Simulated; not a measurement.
# States layer by layer in three layers of PbS(111)

The density of states of three layers of PbS(111), projected onto the atoms of each layer (PBE, 12 × 12 k-points in the plane). Symbols along the top name the layers, the dashed line is the Fermi level. The brightest or darkest 1 % of values share one colour.

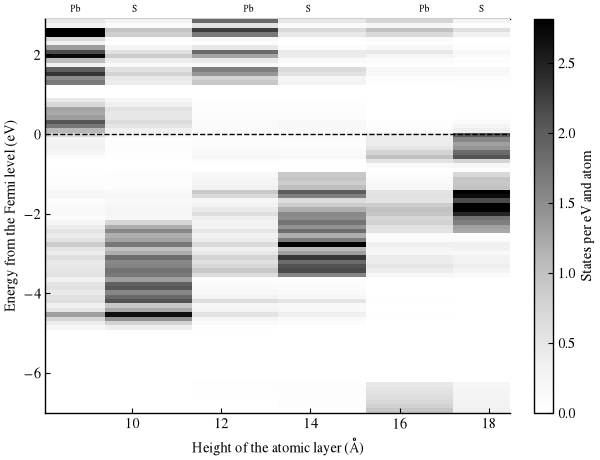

Within 1 eV of the Fermi level several layers, among them the S one at 17.8 Å, have the most states, 0.67 per eV and atom, and several layers, among them the Pb one at 12.6 Å, the fewest, 0.08. Only some of the empty bands were computed, so the map stops below the last of them and may lack states near its top. Spin–orbit coupling is left out.

Measured cost: 5 s on 8 threads of Arm Neoverse V2, shared host (SCF and DOS, PBE, PbS, 6 atoms, k-mesh 12×12×1, cutoff 420 eV).
